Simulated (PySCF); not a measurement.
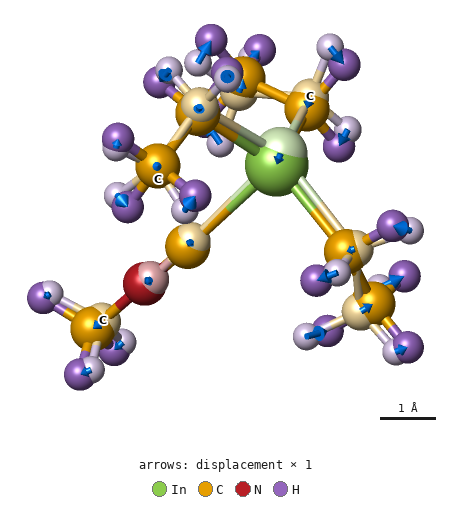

This is a relaxation of C8H18InN. The starting structure is drawn faded, the final one solid; blue arrows show the displacements, at their true length. The two geometries are superimposed by the best rigid fit.

The picture is a ball-and-stick view, seen from a free direction.

The start comes from GFN2-xTB. Its atoms were then displaced at random by about 0.03 Å.

Computed with PBE0-D3(BJ)/def2-SVP geometry optimisation, gas phase (PySCF). 

### Atoms of which element are displaced furthest, and by how much?

Hydrogen: up to 0.58 Å, against 0.26 Å for carbon.

### What happened in the run?

The energy falls by 1.504 eV in 14 geometry steps. The atom that moves furthest after the best rigid fit is an H atom (0.58 Å). Largest moves by element: H 0.58 Å, C 0.26 Å, In 0.22 Å, N 0.17 Å. Some distances before and after: C–In 2.350 → 2.199 Å, C–H 1.189 → 1.104 Å, C–H 1.019 → 1.103 Å, C–In 2.276 → 2.200 Å. Bond angles that change, for instance: N–C–H 100.5° → 109.8°, H–C–H 115.1° → 106.6°, C–N–C 171.4° → 179.6°. Cost: 8.2 min on 2 threads of Intel(R) Xeon(R) Platinum 8259CL CPU @ 2.50GHz, on a shared host.
